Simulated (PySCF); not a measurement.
**Two runs on C₂H₇NSSi₂**

System: C₂H₇NSSi₂, SMILES N#CC[SiH2]S[SiH3].
Method of run 1: GIAO PBE0/6-31G* NMR shielding, non-relativistic, gas phase (PySCF 2.14.0).

The geometry comes from this level: PBE0-D3(BJ)/def2-SVP. Text and figures count atoms from 1; the logs count them from 0 in places.

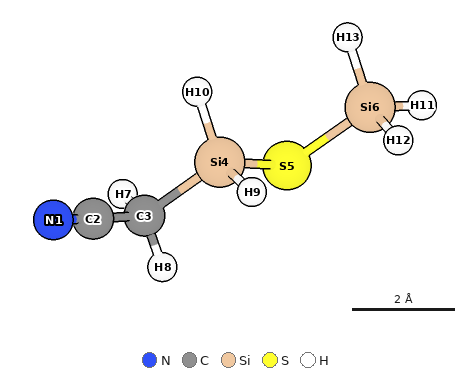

The input geometry (ball-and-stick view, seen at an oblique angle; atoms are numbered from 1 in the order of the input). Bond lengths as drawn: C–C 1.45 Å, C–H 1.10 Å, C–N 1.16 Å, C–Si 1.90 Å, H–Si 1.49 Å and S–Si 2.15 to 2.16 Å.

Input, run 1:
```
{"job": {"kind": "nmr", "xc": "PBE0", "basis": "6-31G*", "pop": true}, "charge": 0, "multiplicity": 1}
N      3.284838     0.804925     1.803667
C      2.468012     0.165523     1.288291
C      1.415401    -0.596351     0.649660
Si    -0.201583     0.395795     0.529538
S     -1.578585    -0.941778    -0.431527
Si    -3.296968     0.353010    -0.567721
H      1.222443    -1.521057     1.217612
H      1.726009    -0.890765    -0.366068
H      0.017990     1.626773    -0.281944
H     -0.665334     0.772126     1.895147
H     -4.358095    -0.453319    -1.230359
H     -2.978779     1.564428    -1.379491
H     -3.740958     0.782390     0.791102
```

The first line tells a small driver script what to run in PySCF; the rest is the geometry in Å.

Launched with:
```bash
OMP_NUM_THREADS=1 python <driver script> task.json out
```

Hardware: 1 CPU thread, shared host.

Output (run 1):
```
coarse grid: 12448 points
cycle   1  E = -1111.7930893572  dE =  3.799e-01  |g| = 4.618e-01  |ddm| = 3.439e+00
cycle   2  E = -1111.6446833694  dE =  1.484e-01  |g| = 9.321e-01  |ddm| = 1.390e+00
cycle   3  E = -1111.8494266883  dE = -2.047e-01  |g| = 1.311e-01  |ddm| = 8.857e-01
cycle   4  E = -1111.8538292024  dE = -4.403e-03  |g| = 3.443e-02  |ddm| = 1.703e-01
cycle   5  E = -1111.8541508628  dE = -3.217e-04  |g| = 7.857e-03  |ddm| = 5.209e-02
cycle   6  E = -1111.8541716247  dE = -2.076e-05  |g| = 1.049e-03  |ddm| = 1.268e-02
cycle   7  E = -1111.8541719154  dE = -2.907e-07  |g| = 3.632e-04  |ddm| = 1.795e-03
final grid: 106616 points
cycle   8  E = -1111.7782376580  dE = -1.188e-05  |g| = 5.758e-03  |ddm| = 2.000e-02
cycle   9  E = -1111.7782352881  dE =  2.370e-06  |g| = 6.391e-03  |ddm| = 1.571e-02
cycle  10  E = -1111.7782478490  dE = -1.256e-05  |g| = 5.264e-04  |ddm| = 8.530e-03
cycle  11  E = -1111.7782479016  dE = -5.260e-08  |g| = 3.018e-04  |ddm| = 7.335e-04
cycle  12  E = -1111.7782479209  dE = -1.923e-08  |g| = 6.046e-05  |ddm| = 2.545e-04
cycle  13  E = -1111.7782479219  dE = -9.970e-10  |g| = 1.292e-05  |ddm| = 7.651e-05
converged SCF energy = -1111.7782479219

GIAO shielding tensors (ppm)
atom      isotropic    diamagn.    paramagn.     s11        s22        s33       span
  0 N        1.080     341.622    -340.542   -159.677   -147.641    310.558    470.235
  1 C       88.333     254.587    -166.254    -14.418    -12.034    291.452    305.870
  2 C      191.899     253.868     -61.970    179.145    184.723    211.828     32.683
  3 Si     414.204     882.889    -468.685    385.946    399.701    456.965     71.019
  4 S      848.659    1059.373    -210.714    818.824    841.721    885.432     66.608
  5 Si     437.942     879.921    -441.979    401.437    427.691    484.698     83.261
  6 H       30.326      28.431       1.895     24.928     30.553     35.498     10.570
  7 H       30.322      29.579       0.743     24.944     30.533     35.490     10.545
  8 H       26.918      31.522      -4.604     22.865     26.183     31.706      8.841
  9 H       26.892      30.745      -3.853     22.824     26.066     31.786      8.962
 10 H       27.104      27.562      -0.458     23.400     24.760     33.153      9.752
 11 H       27.212      28.748      -1.537     23.451     25.459     32.724      9.273
 12 H       27.214      28.220      -1.006     23.442     25.426     32.773      9.330
```

For run 2 the input was changed thus:
```diff
-"basis": "6-31G*"
+"basis": "6-311+G(2d,p)"
```

Predict how the results change.

The total energy of run 2 is 83.1 kcal/mol lower, which measures the change of settings and not a stability. The HOMO goes from −7.75 to −7.85 eV. The LUMO goes from −0.41 to −0.66 eV. The dipole moment goes from 3.48 to 3.88 D. Of all shieldings, the largest change is that of Si4, by −49.5 ppm. Diffuse functions give room to the loosely bound empty orbitals, which lowers the LUMO. The SCF takes 14 iterations against 13. The basis functions go from 110 to 228.

Output (run 2):
```
coarse grid: 12448 points
cycle   1  E = -1111.8501642192  dE =  3.312e-01  |g| = 4.966e-01  |ddm| = 3.464e+00
cycle   2  E = -1111.6959767539  dE =  1.542e-01  |g| = 9.628e-01  |ddm| = 1.696e+00
cycle   3  E = -1111.9023020504  dE = -2.063e-01  |g| = 1.557e-01  |ddm| = 9.906e-01
cycle   4  E = -1111.9070214263  dE = -4.719e-03  |g| = 5.359e-02  |ddm| = 1.579e-01
cycle   5  E = -1111.9076989869  dE = -6.776e-04  |g| = 9.106e-03  |ddm| = 6.724e-02
cycle   6  E = -1111.9077198823  dE = -2.090e-05  |g| = 2.851e-03  |ddm| = 1.767e-02
cycle   7  E = -1111.9077222738  dE = -2.391e-06  |g| = 5.727e-04  |ddm| = 4.905e-03
final grid: 106616 points
cycle   8  E = -1111.9106660810  dE = -2.717e-05  |g| = 7.060e-03  |ddm| = 7.252e-02
cycle   9  E = -1111.9106622522  dE =  3.829e-06  |g| = 7.620e-03  |ddm| = 1.513e-02
cycle  10  E = -1111.9106764387  dE = -1.419e-05  |g| = 6.111e-04  |ddm| = 8.885e-03
cycle  11  E = -1111.9106765244  dE = -8.564e-08  |g| = 3.617e-04  |ddm| = 1.131e-03
cycle  12  E = -1111.9106765499  dE = -2.548e-08  |g| = 1.135e-04  |ddm| = 3.088e-04
cycle  13  E = -1111.9106765527  dE = -2.835e-09  |g| = 3.273e-05  |ddm| = 1.216e-04
cycle  14  E = -1111.9106765530  dE = -2.572e-10  |g| = 3.979e-06  |ddm| = 2.962e-05
converged SCF energy = -1111.9106765530

GIAO shielding tensors (ppm)
atom      isotropic    diamagn.    paramagn.     s11        s22        s33       span
  0 N      -27.384     326.072    -353.456   -200.102   -186.672    304.622    504.725
  1 C       67.220     274.286    -207.065    -46.635    -43.885    292.180    338.815
  2 C      183.953     235.744     -51.791    171.116    176.196    204.548     33.432
  3 Si     364.726     880.483    -515.758    340.795    344.327    409.055     68.261
  4 S      799.813    1058.403    -258.590    762.429    781.497    855.512     93.082
  5 Si     396.737     880.207    -483.470    356.164    383.533    450.515     94.351
  6 H       29.577      27.264       2.313     24.280     29.914     34.537     10.257
  7 H       29.575      27.671       1.904     24.293     29.888     34.546     10.253
  8 H       26.274      30.906      -4.632     22.544     25.316     30.961      8.417
  9 H       26.265      30.234      -3.969     22.521     25.231     31.043      8.523
 10 H       26.517      27.452      -0.934     22.933     24.319     32.300      9.367
 11 H       26.507      28.839      -2.332     22.855     24.579     32.086      9.231
 12 H       26.509      28.305      -1.796     22.847     24.554     32.127      9.280
```

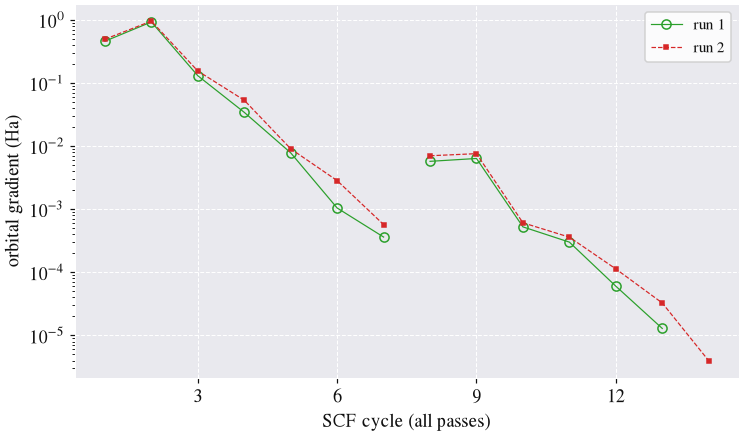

Convergence of the two runs: orbital gradient against the SCF cycle. A break in a curve parts two SCF passes (coarse and final grid). Run 1 takes 13 cycles in all, and run 2 takes 14.

The two runs side by side:

| quantity | run 1 | run 2 |
| --- | --- | --- |
| outcome | converged | converged |
| total energy (hartree) | −1111.778248 | −1111.910677 |
| HOMO (eV) | −7.75 | −7.85 |
| LUMO (eV) | −0.41 | −0.66 |
| dipole moment (D) | 3.48 | 3.88 |
| shielding of N1 (ppm) | 1.1 | −27.4 |
| shielding of C2 (ppm) | 88.3 | 67.2 |
| shielding of C3 (ppm) | 191.9 | 184.0 |
| shielding of Si4 (ppm) | 414.2 | 364.7 |
| shielding of S5 (ppm) | 848.7 | 799.8 |
| shielding of Si6 (ppm) | 437.9 | 396.7 |
| shielding of H7 (ppm) | 30.3 | 29.6 |
| SCF iterations | 13 | 14 |
| basis functions | 110 | 228 |
| wall time (shared host) | 12 s | 33 s |

Hardware for the timed runs behind this: one thread of Arm Neoverse V1. The machines were shared with other jobs.
